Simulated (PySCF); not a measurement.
**C$_{4}$H$_{2}$F$_{3}$N$_{3}$ (SMILES FC(F)(F)c1ccnnn1): density, localisation and related maps**

```yaml
atoms:
  - { symbol: F, position_ang: [-1.9246, 0.4328, -1.8085] }
  - { symbol: C, position_ang: [-1.7485, 0.0646, -0.5465] }
  - { symbol: F, position_ang: [-2.1211, -1.2139, -0.4318] }
  - { symbol: F, position_ang: [-2.5439, 0.7966, 0.2209] }
  - { symbol: C, position_ang: [-0.2992, 0.2304, -0.1312] }
  - { symbol: C, position_ang: [0.4880, -0.8322, 0.2783] }
  - { symbol: C, position_ang: [1.7846, -0.4709, 0.6184] }
  - { symbol: N, position_ang: [2.2068, 0.7896, 0.5486] }
  - { symbol: N, position_ang: [1.3964, 1.7393, 0.1494] }
  - { symbol: N, position_ang: [0.1623, 1.4767, -0.1875] }
  - { symbol: H, position_ang: [0.1168, -1.8566, 0.3279] }
  - { symbol: H, position_ang: [2.5234, -1.2018, 0.9606] }
```

Geometry: PBE0-D3(BJ)/def2-SVP.

These are results of PBE0/pcSseg-1, SCF density, gas phase, non-relativistic (PySCF), not measurements.

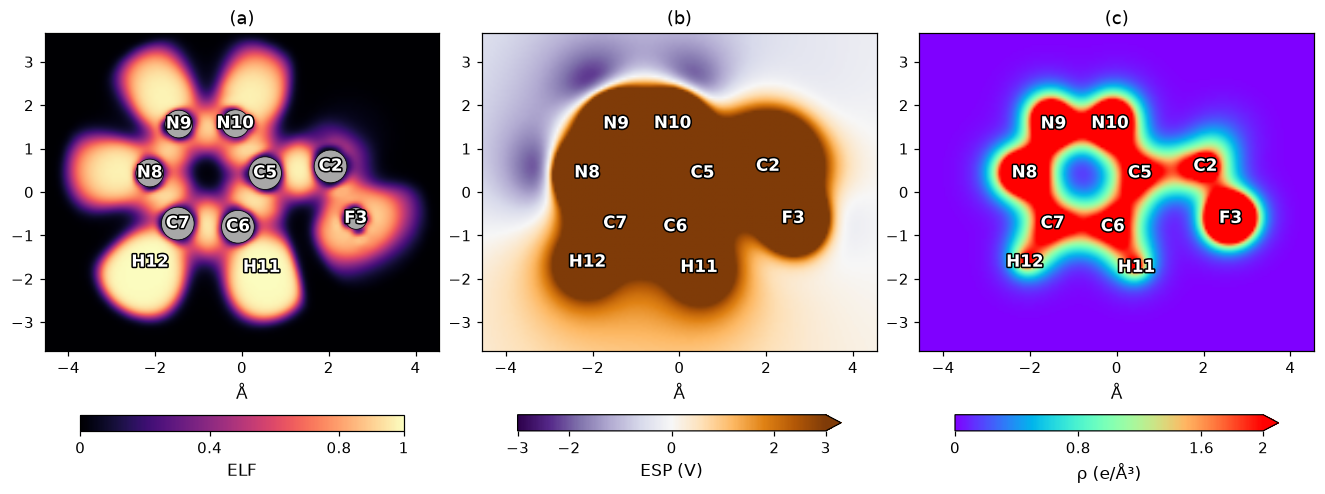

Figure 1. (a) ELF; (b) electrostatic potential; (c) total electron density on the plane of atoms C6, C7 and N8. Grey discs cover the atomic cores in the ELF map.

Interpret the plot.

The plane passes through C, F, N and H nuclei. N–N (1.31 Å): the density is about 2.7 e/Å³ at the midpoint; the ELF peaks at about 0.90 between the atoms (localised, covalent bonding). C–F (1.34 Å): ρ at the midpoint is about 2.4 e/Å³; the ELF peaks at about 0.85 between the atoms: a shared but strongly polarised pair. C–N (1.33 Å): the density is about 2.5 e/Å³ at the midpoint; the ELF peaks at about 0.90 between the atoms: localised, covalent bonding. C–C (1.38 Å): ρ is about 2.1 e/Å³ halfway; the ELF peaks at about 0.95 between the atoms; localised, covalent bonding. C–H (1.09 Å): the density is about 2 e/Å³ at the midpoint; the ELF climbs to about 1 towards the hydrogen, as it does in any bond to H; an ordinary covalent bond to hydrogen. The ELF also peaks beside F3, N8, N9 and N10, away from the bonds: lone-pair regions. In this plane, outside the dense part of the molecule, the potential is most negative (−2.2 V) near N9.

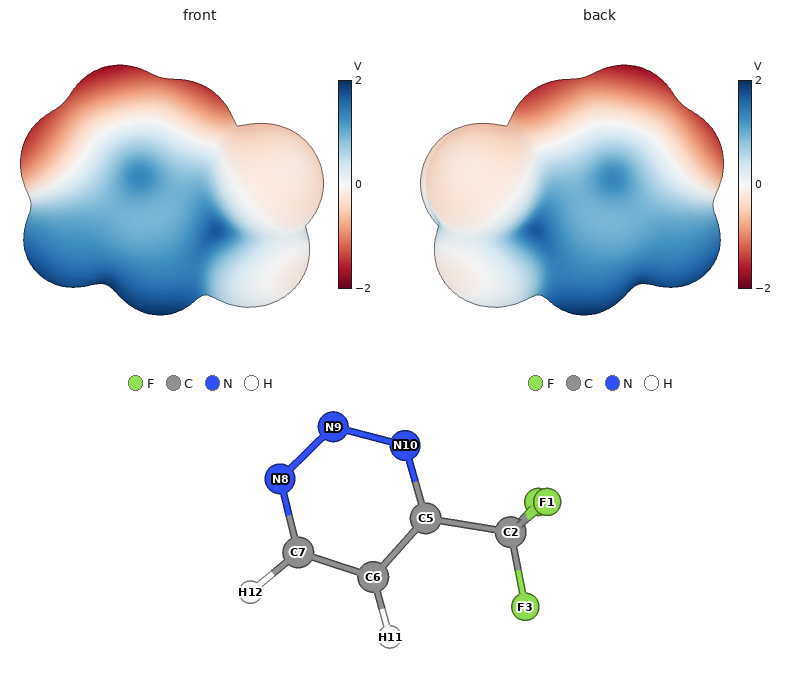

Figure 2. The electrostatic potential painted on the density surface at 0.002 e/bohr³, seen from the front and from behind; red is negative and blue positive. The bare structure is drawn below in the same view.

Where is the surface potential most negative and most positive?

The most negative region (about −1.7 V, or −39 kcal/mol for a unit charge) lies over N9, the most positive (about +1.9 V, or +44 kcal/mol for a unit charge) over C6, C7 and H11. N9 is a likely acceptor of a hydrogen bond.

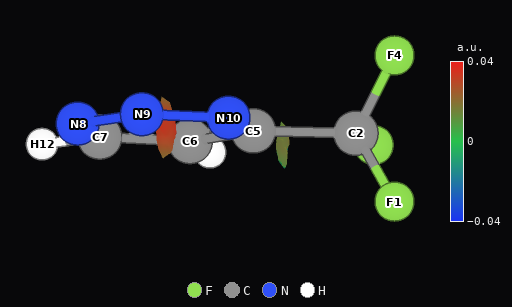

Figure 3. Non-covalent interaction (NCI) plot: the surface where the reduced density gradient is 0.5, for densities under 0.05 a.u., coloured by sign(λ₂)ρ; seen from one side.

Identify the weak interactions.

- Between F3 and C2 on one side and C6 and H11 on the other: a weak contact, attractive (blue-green) on one side and crowded (olive to red) on the other
- Inside the ring or cage of C5, C6, C7, N8, N9 and N10: steric crowding (red)

Run time: the PBE0/pcSseg-1 NMR shielding run behind this (12 atoms in its input) took 29 s on one thread of Arm Neoverse V1, with a peak memory of 0.84 GiB. The host was shared with other jobs.
